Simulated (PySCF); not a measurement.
## Excited-state calculation of C5H6F2O

The run: excited-state calculation of C5H6F2O. Method and program: TDDFT PBE0/def2-SVPD, vertical, gas phase, core orbitals frozen in the response (PySCF 2.14.0).

The geometry comes from this level: GFN2-xTB.

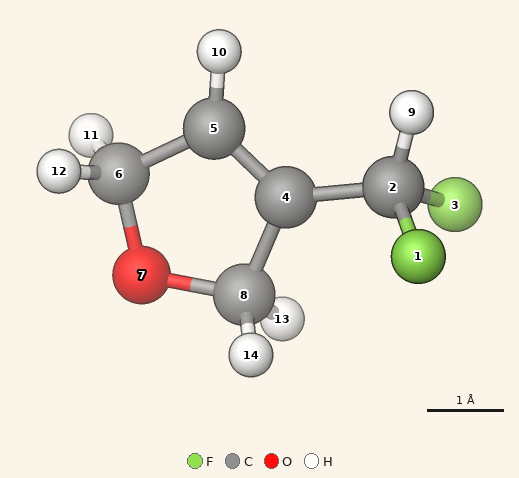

Figure 1. The input geometry (ball-and-stick view, seen at a tilt; atoms are numbered from 1 in the order of the input). Bond lengths as drawn: C–C 1.32 to 1.50 Å, C–F 1.36 Å, C–H 1.07 to 1.10 Å and C–O 1.42 Å.

**The input**
```
{"job": {"kind": "uv", "xc": "PBE0", "basis": "def2-SVPD", "nstates": 6, "ntriplets": 2}, "charge": 0, "multiplicity": 1}
F      2.415379    -0.853708     0.860652
C      1.915992     0.031676    -0.040316
F      2.363523    -0.385297    -1.253904
C      0.425805     0.052394     0.000486
C     -0.382923     1.084168     0.192717
C     -1.801308     0.615636     0.144322
O     -1.736897    -0.782691    -0.088178
C     -0.385441    -1.197941    -0.190818
H      2.368564     1.013879     0.165271
H     -0.121564     2.112210     0.358546
H     -2.362962     1.099794    -0.667041
H     -2.329124     0.808526     1.088874
H     -0.206332    -1.652579    -1.174841
H     -0.163390    -1.946542     0.582063
```

The first line tells a small driver script what to run in PySCF; the rest is the geometry in Å.

Run on 1 CPU thread, shared host.

Run as:
```bash
OMP_NUM_THREADS=1 python <driver script> task.json out
```

**What the program printed**
```
coarse grid: 12408 points
cycle   1  E = -468.0177846209  dE =  1.236e+00  |g| = 7.744e-01  |ddm| = 6.234e+00
cycle   2  E = -467.8905996228  dE =  1.272e-01  |g| = 1.164e+00  |ddm| = 2.418e+00
cycle   3  E = -468.1270748959  dE = -2.365e-01  |g| = 8.385e-02  |ddm| = 1.482e+00
cycle   4  E = -468.1281187539  dE = -1.044e-03  |g| = 4.514e-02  |ddm| = 1.862e-01
cycle   5  E = -468.1285472701  dE = -4.285e-04  |g| = 1.087e-02  |ddm| = 7.826e-02
cycle   6  E = -468.1285677190  dE = -2.045e-05  |g| = 4.821e-03  |ddm| = 2.653e-02
cycle   7  E = -468.1285735912  dE = -5.872e-06  |g| = 7.300e-04  |ddm| = 9.497e-03
final grid: 122688 points
cycle   8  E = -468.1997042372  dE = -3.182e-05  |g| = 1.168e-02  |ddm| = 1.647e-01
cycle   9  E = -468.1996752210  dE =  2.902e-05  |g| = 1.731e-02  |ddm| = 3.845e-02
cycle  10  E = -468.1997308294  dE = -5.561e-05  |g| = 1.216e-03  |ddm| = 2.091e-02
cycle  11  E = -468.1997311707  dE = -3.413e-07  |g| = 2.071e-04  |ddm| = 2.338e-03
cycle  12  E = -468.1997311785  dE = -7.843e-09  |g| = 8.448e-05  |ddm| = 4.819e-04
cycle  13  E = -468.1997311798  dE = -1.240e-09  |g| = 2.526e-05  |ddm| = 1.412e-04
cycle  14  E = -468.1997311799  dE = -1.112e-10  |g| = 9.642e-06  |ddm| = 6.303e-05
```

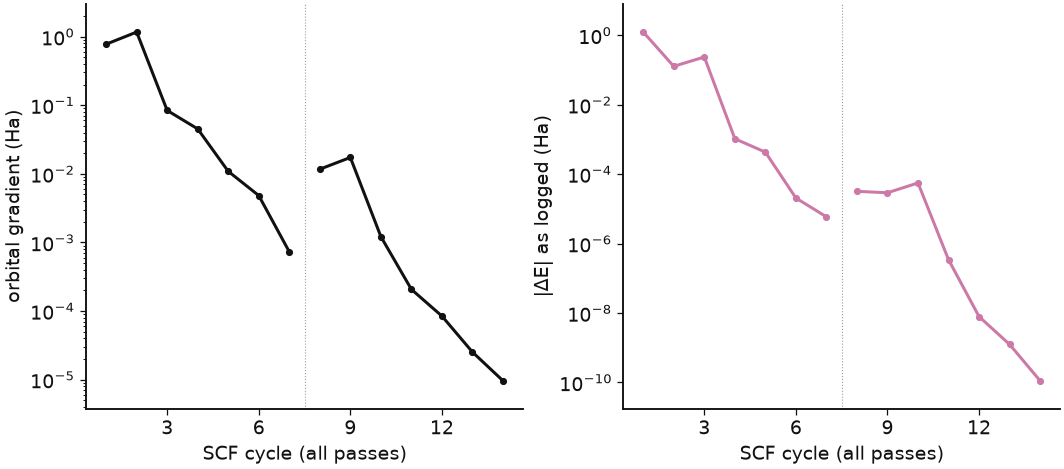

Figure 2. Convergence of the self-consistent field: orbital gradient and size of the energy change against the SCF cycle. The dotted line marks the change from a coarse to the final integration grid. The first 7 cycles use a coarse grid, the final grid takes over at cycle 8, and the field converges after 14 cycles in all.

```
converged SCF energy = -468.1997311799

Static polarisability (au): isotropic 62.802, principal 49.996 60.173 78.236

Singlet excitations
state   eV       nm        f      main configurations
  1   5.5714    222.5   0.06718   H->L 0.94
  2   6.6813    185.6   0.00484   H->L+1 0.91
  3   7.2989    169.9   0.00842   H->L+2 0.82
  4   7.4445    166.5   0.00053   H-2->L 0.98
  5   7.5075    165.1   0.00009   H->L+3 0.83, H->L+4 0.08
  6   7.6000    163.1   0.26026   H-1->L 0.90

Triplet excitations (Tamm-Dancoff, eV): 4.1532 5.9026
```

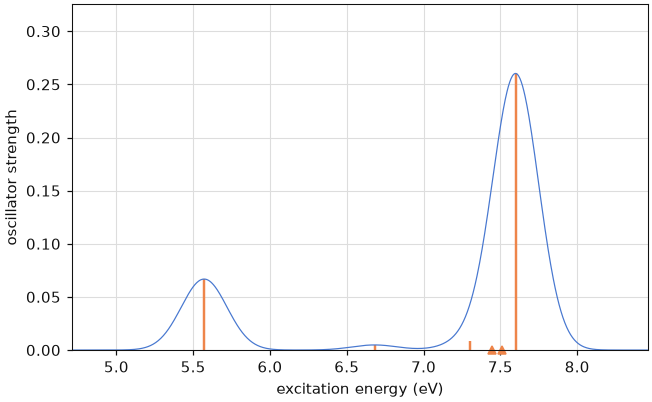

Figure 3. Computed excitations as sticks (degenerate states added up, dark ones marked on the axis), with a Gaussian envelope of 0.35 eV full width at half maximum, scaled to the tallest. Of the 6 states the lowest lies at 5.57 eV (f = 0.067); the strongest line is at 7.60 eV, or 163 nm (f = 0.260).

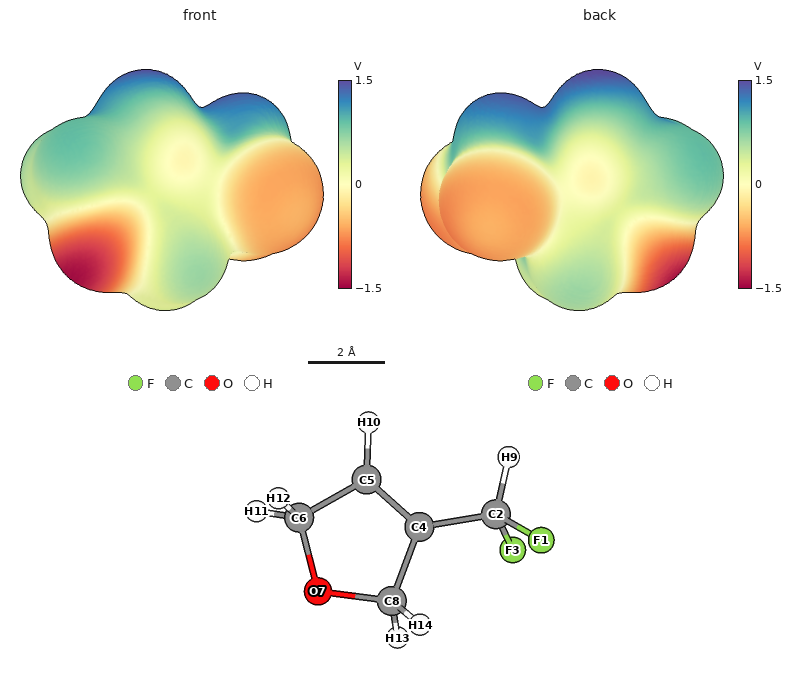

Figure 4. The electrostatic potential painted on the density surface at 0.002 e/bohr³, seen at a tilt and from behind; red is negative and blue positive. The bare structure is drawn below in the same view. A positive charge is drawn to the negative regions and a negative charge to the positive ones. Its dipole moment is 2.71 D.

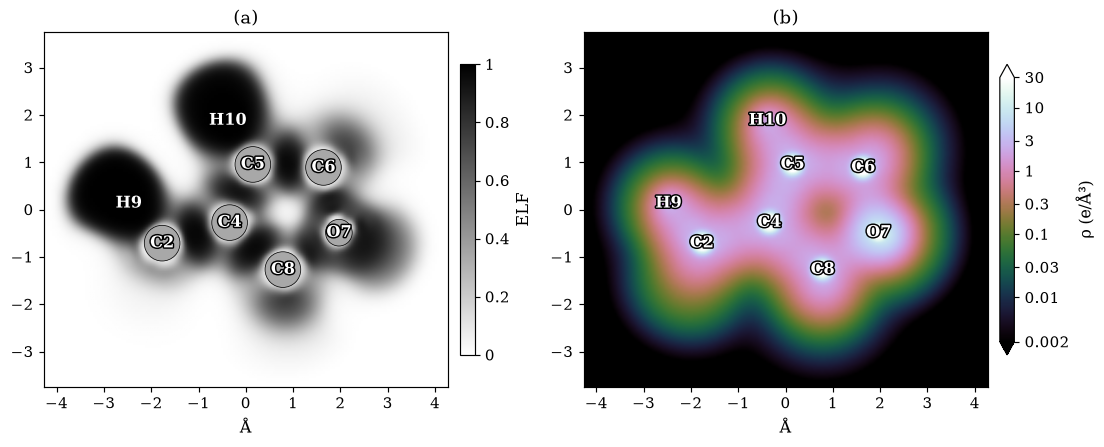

Figure 5. (a) ELF; (b) total electron density on the plane of atoms C4, C2 and H9. Grey discs, where drawn, cover atomic cores. The section cuts through C, O and H sites. C–C (1.32 Å): ρ at the midpoint is about 2.3 e/Å³; the ELF peaks at about 0.90 between the atoms (a double or triple bond).

**Summary**

```json
{"quantity": "outcome", "value": "converged"}
{"quantity": "total energy", "value": "−468.199731 hartree"}
{"quantity": "HOMO", "value": "−7.24 eV"}
{"quantity": "LUMO", "value": "−0.56 eV"}
{"quantity": "dipole moment", "value": "2.71 D"}
{"quantity": "mean polarisability", "value": "62.80 a.u."}
{"quantity": "lowest singlet excitation", "value": "5.57 eV"}
{"quantity": "wall time", "value": "37 s"}
{"quantity": "peak memory", "value": "0.86 GiB"}
```

Hardware: one thread of Arm Neoverse V2. The machine was shared with other jobs.
